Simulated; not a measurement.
Consider GeSb (slab).

Input file:

```
crystal:
  lattice:
    - [4.0457706693, 0.0, 0.0]
    - [-2.0228853346, 3.5037401775, 0.0]
    - [0.0, 0.0, 19.8341998421]
  atoms:
    - { symbol: Ge, position: [0.3333333333, 0.6666666667, 0.2613798927] }
    - { symbol: Ge, position: [0.6666666667, 0.3333333333, 0.226880844] }
    - { symbol: Sb, position: [1.1111111111, 0.4444444444, 0.536154719] }
    - { symbol: Sb, position: [0.7777777778, 0.7777777778, 0.4529681609] }
basis:
  ecutwfc: 420
kpoints:
  mp_grid: { grid: [9, 9, 1] }
hamiltonian:
  xc: pbe
  pseudopotentials: { kind: paw, paw: { folder: soft_1 } }
  dispersion: d3bj
scf:
  occupations: { method: gaussian, width: 0.1 }
output:
  forces: true
  eigenvalues: true
  write_density: true
  write_potential: true
  elf: true
  volumetric_format: npy
efield:
  axis: 3
  dipole_correction: true
  ramp_width: 0.04
```

Launched as:

```sh
dft run input.yaml --threads 1 --pin off --max-ram 3072MiB --backend cpu --events-out ev --progress --plain --runs-dir out
```

PAW files of the earlier set (soft_1).

Level of theory: DFT PBE+D3(BJ), scalar-relativistic, plane waves, PAW.

Predict the valence pseudo-density and electron localisation function between the atoms.

Ge–Ge (2.43 Å): ρ at the midpoint is about 0.51 e/Å³; the ELF peaks at about 0.75 between the atoms.

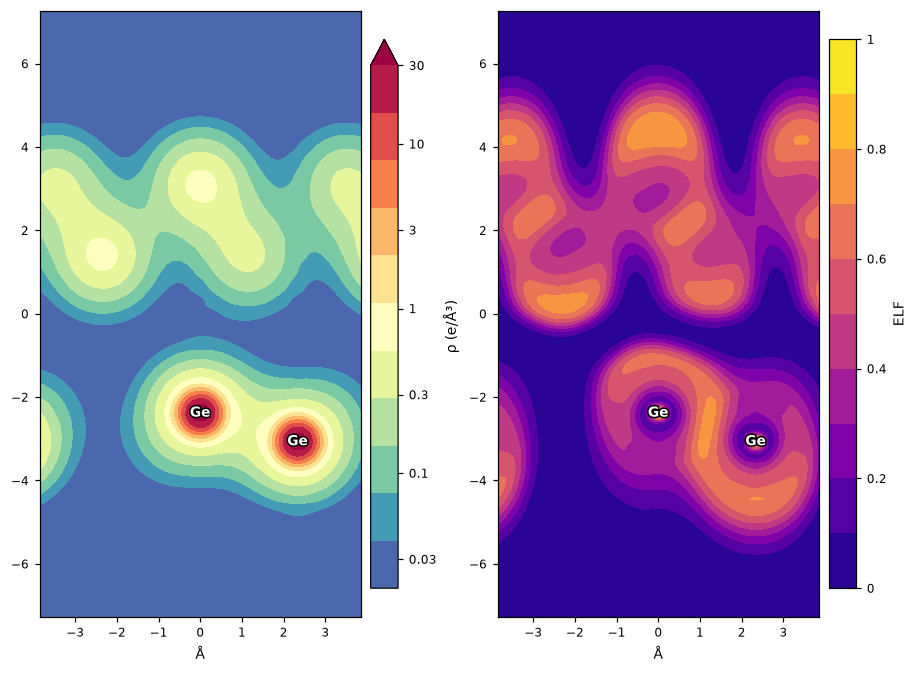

Computed valence pseudo-density and electron localisation function on the (110) plane of the calculation cell, a cut from vacuum to vacuum, in this order. Atoms just off the plane (Sb, 0.9 Å away) can leave unmarked features too.

In a PAW calculation such maps are meaningful between the atoms, not at the nuclei.

The PBE+D3(BJ) single point behind this (4 atoms in its input) took 49 s of wall time on one thread of Arm Neoverse V1, with a peak memory of 0.59 GiB. The host was shared, and the program was a development build.
